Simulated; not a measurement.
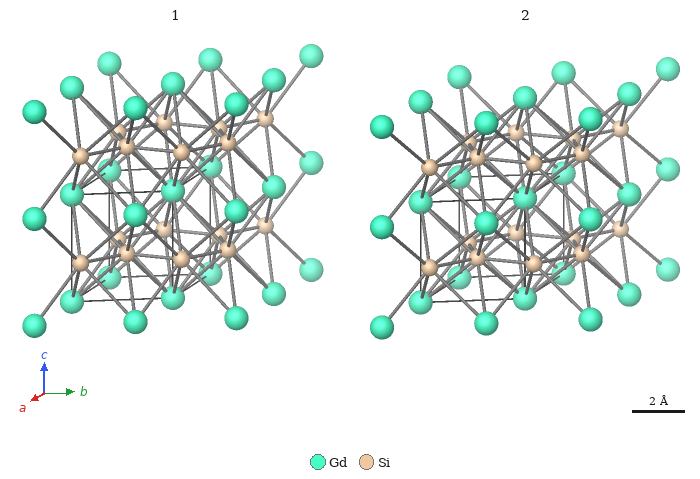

Two geometries of a crystal of GdSi2 (built on the AlB2 type), drawn at one scale. One is the start of a relaxation, the other its converged end. Style: ball-and-stick. Shown: the cell of the calculation, repeated 2 × 2 × 2 with one cell outlined, slightly off an axis.

Computed with DFT PBE+U, scalar-relativistic, plane waves, PAW. (plane-wave cutoff 420 eV; k-point mesh 8 × 8 × 8; occupations gaussian; smearing width 0.05 eV; U Gd 6.0 eV; collinear spin; cell relaxed at fixed volume; force threshold 0.04 eV/Å; at most 40 steps)

**Which of the two is the end point?**

Structure 2 is the relaxed one. After 2 accepted moves (3 points after the start) the energy has fallen by 34.3 meV per atom. All forces vanish by symmetry, so only the cell relaxes. The pressure goes from −0.18 to −1.25 GPa. The SCF was repeated once at an unchanged geometry on a basis and grid sized afresh for the cell, which shifted the energy by 0.1 meV per atom at most. No atom moves by more than 0.005 Å relative to the cell. The drawn cell changes at constant volume: a = b 3.995 → 4.126 Å (+3.3 %), c 4.325 → 4.055 Å (−6.2 %). Near-neighbour distances that change, for instance: Si–Si 2.306 → 2.382 Å, Gd–Si 3.162 → 3.128 Å. The space group stays P6/mmm (No. 191). Cost: 14 s on 2 threads of Arm Neoverse V2, with other jobs on the host, peak memory 0.47 GiB.
